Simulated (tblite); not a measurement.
## C4H12F2O2Si3: geometry relaxation (part 1 of 2)

System: C4H12F2O2Si3, SMILES C=C[Si@H](F)[Si@@H](OC)[Si@H](F)OC.
Method: GFN2-xTB geometry optimisation, gas phase (tblite 0.8.0).

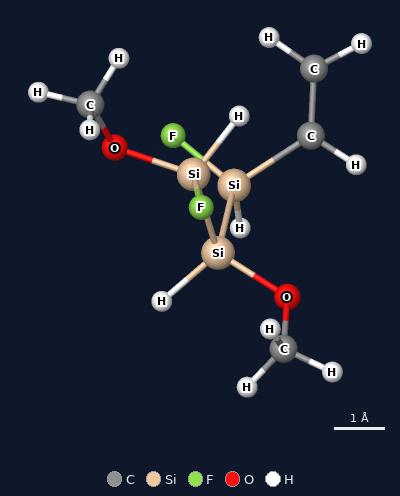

**Figure 1.** The structure as given in the input (ball-and-stick view, seen at a tilt).

The input:
```
{"job": {"xc": "GFN2-xTB", "basis": "xTB", "kind": "relax"}, "charge": 0, "multiplicity": 1}
C      2.841700    -1.844000    -1.286300
C      2.677300    -0.533900    -1.020900
Si     2.201600     0.179000     0.611900
F      2.109500    -1.007400     1.664800
Si     0.172700     1.293900     0.441900
O      0.186000     2.382600    -0.842700
C     -0.883200     3.308200    -0.965600
Si    -1.280600    -0.466900     0.096300
F     -2.677600     0.092500    -0.467800
O     -1.628600    -1.270300     1.518800
C     -2.618200    -2.285900     1.490400
H      3.128700    -2.171400    -2.275800
H      2.669200    -2.614000    -0.527800
H      2.865600     0.198800    -1.789500
H      3.253400     1.132300     1.050300
H     -0.155600     2.054900     1.692100
H     -0.954600     3.953400    -0.075600
H     -0.687800     3.936800    -1.829500
H     -1.835200     2.791400    -1.127000
H     -0.762300    -1.442300    -0.896300
H     -2.698400    -2.696500     2.504500
H     -2.338900    -3.094300     0.812500
H     -3.589400    -1.869700     1.231100
```

The first line tells a small driver script what to run in tblite; the rest is the geometry in Å.

Run as:
```bash
OMP_NUM_THREADS=1 python <driver script> task.json out
```

Output:
```
step      E/eV     max force
  0   -1023.66359    1.921
  1   -1023.79123    1.116
  2   -1023.85502    0.694
  3   -1023.89244    0.647
  4   -1023.94333    0.359
  5   -1023.96587    0.436
  6   -1024.01623    0.517
  7   -1024.05700    0.438
  8   -1024.08527    0.298
  9   -1024.09736    0.212
 10   -1024.10466    0.201
 11   -1024.11217    0.188
 12   -1024.12097    0.240
 13   -1024.12921    0.217
 14   -1024.13644    0.205
 15   -1024.14379    0.240
 16   -1024.15294    0.240
 17   -1024.16364    0.207
 18   -1024.17383    0.210
 19   -1024.18126    0.161
 20   -1024.18623    0.159
 21   -1024.19059    0.132
 22   -1024.19522    0.133
 23   -1024.19958    0.130
 24   -1024.20346    0.115
 25   -1024.20706    0.121
 26   -1024.21056    0.132
 27   -1024.21392    0.141
 28   -1024.21683    0.147
 29   -1024.21916    0.115
 30   -1024.22119    0.091
 31   -1024.22325    0.106
 32   -1024.22541    0.118
 33   -1024.22749    0.123
 34   -1024.22923    0.092
 35   -1024.23057    0.071
 36   -1024.23159    0.067
 37   -1024.23244    0.074
 38   -1024.23325    0.081
 39   -1024.23406    0.073
 40   -1024.23481    0.057
 41   -1024.23539    0.057
 42   -1024.23584    0.056
 43   -1024.23631    0.050
 44   -1024.23688    0.048
 45   -1024.23746    0.043
 46   -1024.23791    0.039
 47   -1024.23791    0.039
 48   -1024.23810    0.037
 49   -1024.23869    0.037
 50   -1024.23882    0.035
 51   -1024.23916    0.028
 52   -1024.23935    0.036
 53   -1024.23962    0.036
 54   -1024.23988    0.037
 55   -1024.24011    0.032
 56   -1024.24033    0.036
 57   -1024.24058    0.041
 58   -1024.24088    0.049
 59   -1024.24123    0.046
 60   -1024.24159    0.054
 61   -1024.24195    0.044
 62   -1024.24232    0.047
 63   -1024.24272    0.052
 64   -1024.24316    0.049
 65   -1024.24363    0.050
 66   -1024.24414    0.047
 67   -1024.24467    0.052
 68   -1024.24520    0.046
 69   -1024.24572    0.047
 70   -1024.24620    0.044
 71   -1024.24663    0.044
 72   -1024.24699    0.046
 73   -1024.24732    0.040
 74   -1024.24764    0.043
 75   -1024.24798    0.037
 76   -1024.24834    0.057
 77   -1024.24872    0.056
 78   -1024.24907    0.040
 79   -1024.24938    0.043
 80   -1024.24964    0.035
 81   -1024.24986    0.043
 82   -1024.25005    0.032
 83   -1024.25022    0.027
 84   -1024.25037    0.027
 85   -1024.25051    0.036
 86   -1024.25069    0.050
 87   -1024.25098    0.044
 88   -1024.25119    0.029
 89   -1024.25137    0.028
 90   -1024.25155    0.039
 91   -1024.25179    0.050
 92   -1024.25212    0.053
 93   -1024.25246    0.041
 94   -1024.25273    0.035
 95   -1024.25292    0.027
 96   -1024.25310    0.030
 97   -1024.25331    0.033
 98   -1024.25351    0.027
 99   -1024.25365    0.023
100   -1024.25375    0.023
101   -1024.25385    0.025
102   -1024.25399    0.026
103   -1024.25411    0.024
104   -1024.25419    0.019
105   -1024.25427    0.024
106   -1024.25436    0.027
107   -1024.25464    0.026
108   -1024.25479    0.029
109   -1024.25502    0.036
110   -1024.25521    0.036
111   -1024.25545    0.029
112   -1024.25566    0.031
113   -1024.25585    0.028
114   -1024.25598    0.024
115   -1024.25609    0.024
116   -1024.25624    0.026
117   -1024.25645    0.036
118   -1024.25670    0.039
119   -1024.25689    0.028
120   -1024.25703    0.023
121   -1024.25713    0.023
122   -1024.25723    0.028
123   -1024.25734    0.030
124   -1024.25746    0.025
125   -1024.25758    0.032
126   -1024.25773    0.035
127   -1024.25793    0.041
128   -1024.25820    0.045
129   -1024.25848    0.044
130   -1024.25873    0.041
131   -1024.25895    0.048
132   -1024.25917    0.045
133   -1024.25946    0.046
134   -1024.25997    0.043
135   -1024.26029    0.047
136   -1024.26059    0.066
137   -1024.26089    0.059
138   -1024.26111    0.044
139   -1024.26127    0.026
140   -1024.26137    0.025
141   -1024.26149    0.023
142   -1024.26158    0.025
143   -1024.26169    0.024
144   -1024.26180    0.027
145   -1024.26193    0.033
146   -1024.26204    0.031
147   -1024.26215    0.029
148   -1024.26225    0.024
149   -1024.26236    0.022
150   -1024.26250    0.019
151   -1024.26258    0.024
152   -1024.26269    0.026
153   -1024.26278    0.027
154   -1024.26291    0.032
155   -1024.26304    0.023
156   -1024.26314    0.020
157   -1024.26323    0.020
158   -1024.26332    0.025
159   -1024.26342    0.022
160   -1024.26356    0.025
161   -1024.26369    0.028
162   -1024.26383    0.025
163   -1024.26396    0.025
164   -1024.26408    0.027
165   -1024.26419    0.028
166   -1024.26431    0.038
167   -1024.26445    0.030
168   -1024.26462    0.027
169   -1024.26473    0.018
170   -1024.26479    0.016
171   -1024.26487    0.014
172   -1024.26492    0.017
173   -1024.26498    0.016
174   -1024.26503    0.017
175   -1024.26509    0.015
176   -1024.26515    0.023
177   -1024.26522    0.020
178   -1024.26529    0.016
179   -1024.26533    0.014
180   -1024.26537    0.016
181   -1024.26540    0.014
182   -1024.26543    0.013
183   -1024.26546    0.013
184   -1024.26550    0.020
185   -1024.26553    0.020
186   -1024.26555    0.012
187   -1024.26557    0.008
188   -1024.26558    0.012
189   -1024.26559    0.015
190   -1024.26562    0.016
191   -1024.26565    0.013
192   -1024.26568    0.013
193   -1024.26570    0.010
194   -1024.26572    0.010
195   -1024.26574    0.013
196   -1024.26576    0.013
197   -1024.26577    0.013
198   -1024.26579    0.011
199   -1024.26581    0.009
200   -1024.26582    0.008
201   -1024.26583    0.008
202   -1024.26584    0.008
203   -1024.26585    0.008
204   -1024.26587    0.010
205   -1024.26588    0.010
206   -1024.26591    0.011
207   -1024.26593    0.014
208   -1024.26596    0.013
209   -1024.26599    0.014
210   -1024.26602    0.012
211   -1024.26605    0.018
212   -1024.26609    0.021
213   -1024.26613    0.017
214   -1024.26616    0.012
215   -1024.26620    0.015
216   -1024.26625    0.025
217   -1024.26631    0.031
218   -1024.26638    0.026
219   -1024.26644    0.014
220   -1024.26649    0.018
221   -1024.26654    0.022
222   -1024.26660    0.021
223   -1024.26667    0.017
224   -1024.26673    0.020
225   -1024.26680    0.023
226   -1024.26688    0.027
227   -1024.26701    0.025
228   -1024.26710    0.021
229   -1024.26720    0.019
230   -1024.26727    0.023
231   -1024.26733    0.021
232   -1024.26740    0.019
233   -1024.26747    0.019
234   -1024.26752    0.018
235   -1024.26756    0.016
236   -1024.26760    0.014
237   -1024.26765    0.014
238   -1024.26769    0.018
239   -1024.26773    0.014
240   -1024.26777    0.013
241   -1024.26779    0.011
242   -1024.26782    0.016
243   -1024.26785    0.017
244   -1024.26789    0.016
245   -1024.26794    0.017
246   -1024.26799    0.020
247   -1024.26803    0.020
248   -1024.26807    0.014
249   -1024.26811    0.016
250   -1024.26816    0.018
251   -1024.26821    0.024
252   -1024.26826    0.022
253   -1024.26830    0.020
254   -1024.26835    0.017
255   -1024.26839    0.018
256   -1024.26844    0.016
257   -1024.26849    0.016
258   -1024.26854    0.019
259   -1024.26862    0.025
260   -1024.26871    0.027
261   -1024.26879    0.034
262   -1024.26886    0.025
263   -1024.26891    0.016
264   -1024.26900    0.019
265   -1024.26907    0.019
266   -1024.26916    0.024
267   -1024.26926    0.023
268   -1024.26935    0.018
269   -1024.26940    0.032
270   -1024.26948    0.023
271   -1024.26955    0.018
272   -1024.26963    0.018
273   -1024.26966    0.026
274   -1024.26973    0.021
275   -1024.26982    0.023
276   -1024.26990    0.031
277   -1024.27000    0.032
278   -1024.27009    0.025
279   -1024.27011    0.034
280   -1024.27022    0.025
281   -1024.27029    0.024
282   -1024.27050    0.022
283   -1024.27056    0.023
284   -1024.27068    0.017
285   -1024.27076    0.032
286   -1024.27086    0.041
287   -1024.27106    0.054
288   -1024.27123    0.039
289   -1024.27032    0.107
290   -1024.27142    0.023
291   -1024.27149    0.021
292   -1024.27164    0.025
293   -1024.27176    0.032
294   -1024.27193    0.028
295   -1024.27207    0.017
296   -1024.27216    0.024
297   -1024.27224    0.026
298   -1024.27234    0.030
299   -1024.27244    0.025
300   -1024.27249    0.022
301   -1024.27254    0.017
302   -1024.27258    0.012
303   -1024.27265    0.013
304   -1024.27269    0.016
305   -1024.27275    0.016
306   -1024.27281    0.015
307   -1024.27287    0.021
308   -1024.27296    0.026
309   -1024.27306    0.028
310   -1024.27320    0.036
311   -1024.27333    0.031
312   -1024.27348    0.027
313   -1024.27361    0.030
314   -1024.27373    0.019
315   -1024.27382    0.017
316   -1024.27388    0.018
317   -1024.27393    0.016
318   -1024.27398    0.015
319   -1024.27403    0.014
320   -1024.27407    0.015
321   -1024.27411    0.015
322   -1024.27414    0.012
323   -1024.27417    0.010
324   -1024.27419    0.012
325   -1024.27423    0.017
326   -1024.27426    0.015
327   -1024.27429    0.013
328   -1024.27433    0.011
329   -1024.27436    0.011
330   -1024.27439    0.013
331   -1024.27441    0.010
332   -1024.27443    0.008
333   -1024.27445    0.011
334   -1024.27447    0.015
335   -1024.27449    0.014
336   -1024.27451    0.012
337   -1024.27453    0.011
338   -1024.27455    0.014
339   -1024.27458    0.017
340   -1024.27460    0.014
341   -1024.27462    0.011
342   -1024.27465    0.012
343   -1024.27469    0.016
344   -1024.27474    0.022
345   -1024.27478    0.019
346   -1024.27481    0.012
347   -1024.27484    0.010
348   -1024.27486    0.015
349   -1024.27488    0.014
350   -1024.27490    0.009
351   -1024.27491    0.008
352   -1024.27494    0.015
353   -1024.27497    0.021
354   -1024.27501    0.021
355   -1024.27506    0.013
356   -1024.27509    0.014
357   -1024.27513    0.019
358   -1024.27517    0.024
359   -1024.27521    0.018
360   -1024.27524    0.010
361   -1024.27526    0.009
362   -1024.27529    0.015
363   -1024.27532    0.017
364   -1024.27535    0.013
365   -1024.27538    0.012
366   -1024.27541    0.012
367   -1024.27544    0.017
368   -1024.27547    0.016
369   -1024.27550    0.012
370   -1024.27552    0.008
371   -1024.27554    0.010
372   -1024.27555    0.010
373   -1024.27557    0.009
374   -1024.27558    0.008
375   -1024.27560    0.011
376   -1024.27562    0.013
377   -1024.27563    0.012
378   -1024.27565    0.010
379   -1024.27566    0.008
380   -1024.27568    0.009
381   -1024.27569    0.009
382   -1024.27570    0.008
383   -1024.27570    0.006
384   -1024.27571    0.007
385   -1024.27573    0.009
386   -1024.27574    0.010
387   -1024.27575    0.009
388   -1024.27577    0.007
389   -1024.27579    0.009
390   -1024.27581    0.013
391   -1024.27583    0.014
392   -1024.27586    0.012
393   -1024.27589    0.015
394   -1024.27592    0.018
395   -1024.27594    0.013
396   -1024.27597    0.008
397   -1024.27598    0.009
398   -1024.27600    0.014
399   -1024.27603    0.016
400   -1024.27606    0.012
401   -1024.27608    0.011
402   -1024.27611    0.012
403   -1024.27613    0.017
404   -1024.27617    0.017
405   -1024.27620    0.013
406   -1024.27623    0.012
407   -1024.27625    0.016
408   -1024.27627    0.018
409   -1024.27630    0.016
410   -1024.27633    0.017
411   -1024.27636    0.012
412   -1024.27640    0.013
413   -1024.27643    0.012
414   -1024.27646    0.015
415   -1024.27650    0.013
416   -1024.27653    0.011
417   -1024.27656    0.010
418   -1024.27658    0.008
419   -1024.27659    0.009
420   -1024.27661    0.010
421   -1024.27662    0.010
422   -1024.27663    0.008
423   -1024.27664    0.007
424   -1024.27665    0.011
425   -1024.27666    0.013
426   -1024.27668    0.011
427   -1024.27668    0.005
428   -1024.27669    0.005
429   -1024.27670    0.006
430   -1024.27671    0.006
431   -1024.27672    0.006
432   -1024.27673    0.006
433   -1024.27674    0.006
434   -1024.27675    0.007
435   -1024.27676    0.006
436   -1024.27677    0.008
437   -1024.27678    0.008
438   -1024.27678    0.007
439   -1024.27679    0.005
440   -1024.27679    0.006
441   -1024.27680    0.006
442   -1024.27680    0.007
443   -1024.27681    0.008
444   -1024.27682    0.006
445   -1024.27682    0.007
446   -1024.27683    0.007
447   -1024.27684    0.007
448   -1024.27684    0.004
449   -1024.27684    0.004
```

Trajectory as extended XYZ (Å, eV, eV/Å), 12 frames, from step=0 to step=449:
```
23
Properties=species:S:1:pos:R:3:forces:R:3 step=0 energy=-1023.66359
C     2.8417   -1.8440   -1.2863   -0.2440   0.9060   0.2410
C     2.6773   -0.5339   -1.0209    0.5140  -1.4890  -0.3800
Si    2.2016    0.1790    0.6119   -0.1030   1.9050  -0.2270
F     2.1095   -1.0074    1.6648   -0.0400  -0.4430   0.5280
Si    0.1727    1.2939    0.4419    0.0280  -0.0980  -0.0170
O     0.1860    2.3826   -0.8427   -0.5390  -0.4330   1.1390
C    -0.8832    3.3082   -0.9656    0.2220  -0.1030   0.0060
Si   -1.2806   -0.4669    0.0963    0.5530  -0.2250   0.9240
F    -2.6776    0.0925   -0.4678   -0.4950  -0.1000  -0.2980
O    -1.6286   -1.2703    1.5188   -0.1710   0.2600  -1.3970
C    -2.6182   -2.2859    1.4904    0.2650   0.0450   0.7360
H     3.1287   -2.1714   -2.2758   -0.0290  -0.1500   0.1200
H     2.6692   -2.6140   -0.5278    0.1180   0.4400  -0.4070
H     2.8656    0.1988   -1.7895    0.0040  -0.0980  -0.2340
H     3.2534    1.1323    1.0503   -0.0270  -0.4900   0.0860
H    -0.1556    2.0549    1.6921    0.0740  -0.0160  -0.3200
H    -0.9546    3.9534   -0.0756    0.0050  -0.2980  -0.2320
H    -0.6878    3.9368   -1.8295    0.1260   0.0370  -0.1150
H    -1.8352    2.7914   -1.1270    0.1380   0.0260   0.1370
H    -0.7623   -1.4423   -0.8963   -0.4260   0.1340   0.1150
H    -2.6984   -2.6965    2.5045    0.1120   0.0670  -0.1230
H    -2.3389   -3.0943    0.8125   -0.0780   0.1340  -0.0550
H    -3.5894   -1.8697    1.2311   -0.0060  -0.0110  -0.2280
23
Properties=species:S:1:pos:R:3:forces:R:3 step=40 energy=-1024.23481
C     2.8331   -1.7475   -1.2639    0.0110  -0.0070  -0.0090
C     2.7715   -0.4350   -1.0882   -0.0050  -0.0170   0.0070
Si    2.2716    0.3669    0.5449    0.0280   0.0210   0.0050
F     2.3115   -0.8519    1.6216   -0.0220  -0.0100   0.0440
Si    0.1011    1.1229    0.6174    0.0060  -0.0490  -0.0290
O     0.2262    2.3322   -0.4724    0.0400  -0.0190  -0.0090
C    -0.7773    3.1841   -0.9390   -0.0050  -0.0030   0.0000
Si   -1.4552   -0.4175   -0.0869   -0.0190  -0.0150   0.0120
F    -2.8469    0.2409   -0.6300   -0.0390   0.0160   0.0240
O    -1.7660   -1.2091    1.2831   -0.0020  -0.0150  -0.0200
C    -2.6214   -2.2797    1.5602    0.0010  -0.0080  -0.0080
H     3.0931   -2.2041   -2.2075   -0.0020   0.0120  -0.0010
H     2.6369   -2.4275   -0.4501    0.0070   0.0150  -0.0250
H     2.9763    0.2113   -1.9336   -0.0010  -0.0110   0.0190
H     3.3826    1.1931    1.0240    0.0210   0.0200  -0.0200
H    -0.2810    1.7118    1.9251   -0.0110   0.0200   0.0320
H    -1.0113    3.9387   -0.1868   -0.0060   0.0130   0.0300
H    -0.4142    3.6799   -1.8390    0.0030  -0.0090  -0.0180
H    -1.6851    2.6258   -1.1698   -0.0280   0.0080  -0.0310
H    -1.2188   -1.3161   -1.2233    0.0020   0.0070   0.0090
H    -2.5357   -2.5122    2.6217   -0.0010   0.0040   0.0050
H    -2.3394   -3.1574    0.9756    0.0140   0.0000  -0.0090
H    -3.6564   -2.0225    1.3269    0.0090   0.0270  -0.0070
```

Run time: the GFN2-xTB geometry optimisation behind this (23 atoms in its input) took 11 s on one thread of Intel Xeon Platinum 8488C. The host was shared with other jobs, which can slow a run.
